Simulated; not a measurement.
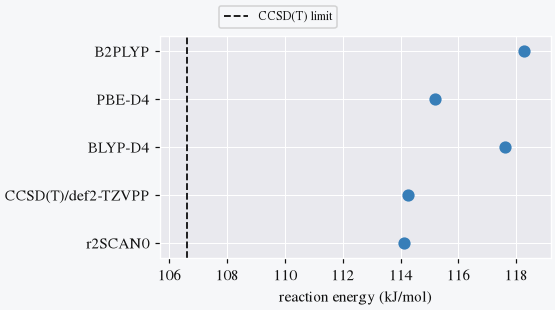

Electronic reaction energy of CH₃BrZn ([CH3][Zn][Br]) + SiClF (F[Si]Cl) [singlet] → ZnBrF ([F][Zn][Br]) + CH₃ClSi (C[Si]Cl) [singlet] (SMILES in brackets) at several levels (functionals in def2-TZVPP unless a basis is named), isolated molecules at PBE0-D4 triple-zeta geometries, minima by their frequencies, no zero-point or thermal terms. The line is frozen-core CCSD(T) at the basis limit (MP2 extrapolated from triple and quadruple zeta, plus CCSD(T) less MP2 in a smaller set). Choice of cores on heavy atoms: Zn/Cu 3s3p. B2PLYP holds a correlation term that converges slowly with the basis, so part of the distance to the limit is basis error. No dispersion term is added to B2PLYP and r2SCAN0. The distance of CCSD(T)/def2-TZVPP to the limit includes basis error. The limit lies 7.6 kJ/mol from CCSD(T)/def2-TZVPP, so the line itself is uncertain by a part of that.

Question: What do zero-point energy and temperature add?

Answer: Zero-point change −1.3 kJ/mol; at 298.15 K and 1 bar the CCSD(T) limit plus thermal terms gives an enthalpy of reaction of 106.3 and a free energy of 105.7 kJ/mol (harmonic PBE0-D4 modes, ideal gas).

Question: Which level comes closest to the line (CCSD(T) limit), and which misses most?

Answer: Closest r2SCAN0 (114.1 kJ/mol), against 106.6 kJ/mol; farthest B2PLYP (118.3 kJ/mol).

Caveats: no scalar relativity up to krypton; outer-core shells are correlated without core-valence functions, which makes the correlated values less sure.
